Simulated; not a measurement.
```xyz
14

Si   -1.8977    0.3445    1.2439
C     0.9673   -1.0417    0.2735
H    -3.2185    0.0658    0.6247
H    -1.5724   -0.7951    2.1579
H    -1.9923    1.5748    2.0703
N    -0.7867    0.6649   -0.0330
C     0.3008    0.1311   -0.3928
C     1.0364    0.6748   -1.5841
H     1.0845   -1.8610   -0.4421
H     1.9752   -0.7651    0.5973
H     0.4040   -1.3999    1.1335
H     0.4920    1.5129   -2.0140
H     2.0409    0.9997   -1.2949
H     1.1665   -0.1056   -2.3405
```

The product side of a reaction path; geometry: PBE0-D4/def2-TZVP.

These are results of RKS PBE0-D4/def2-TZVPP, not measurements.

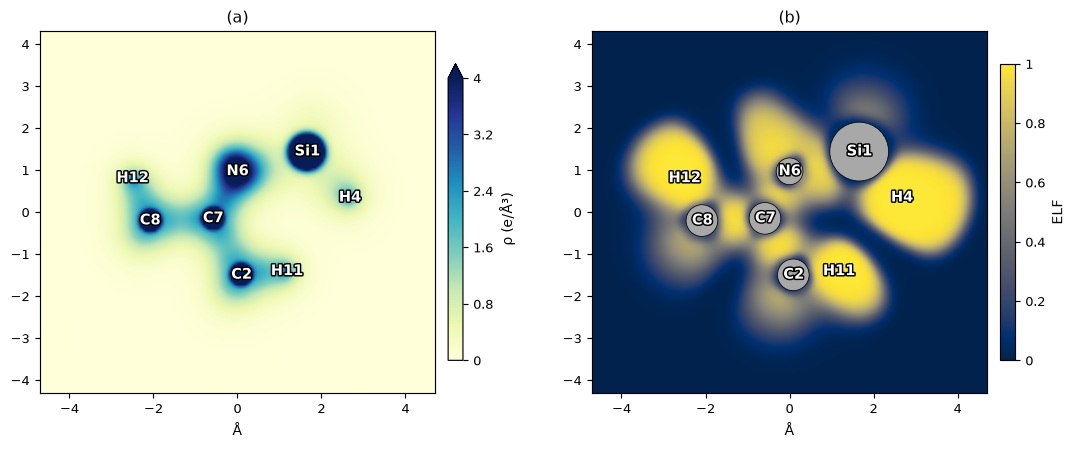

C3H9NSi. (a) total electron density; (b) electron localisation function on the plane of atoms C2, C7 and N6. Grey discs cover the atomic cores in the ELF map.

Read the bonding off the picture.

Answer. The plane passes through Si, C, H and N nuclei.
C–N (1.26 Å): the density is about 2.9 e/Å³ at the midpoint; the ELF peaks at about 0.90 between the atoms: a short, multiple covalent bond.
C–C (1.50 Å): the density is about 1.8 e/Å³ at the midpoint; the ELF peaks at about 0.95 between the atoms (localised, covalent bonding).
Si–N (1.72 Å): the density is about 1.1 e/Å³ at the midpoint; the ELF peaks at about 0.90 between the atoms: a polar covalent bond.
C–H (1.09 Å): the density is about 2 e/Å³ at the midpoint; the ELF climbs to about 1 towards the hydrogen, as it does in any bond to H; a covalent bond by its length.
Si–H (1.50 Å): ρ at the midpoint is about 0.79 e/Å³; the ELF climbs to about 1 towards the hydrogen.
The ELF also peaks beside N6, away from the bonds: lone-pair regions.

Cost: the PBE0-D4/def2-TZVPP run behind this (14 atoms in its input) needed 1.8 s of wall time on 8 threads of Intel Xeon Platinum 8488C. Launch command: `dft run in.yaml --threads 8 --pin off --events-out ev --progress --plain --max-ram 19148MiB`. The host was shared with other jobs. The program was a development build.
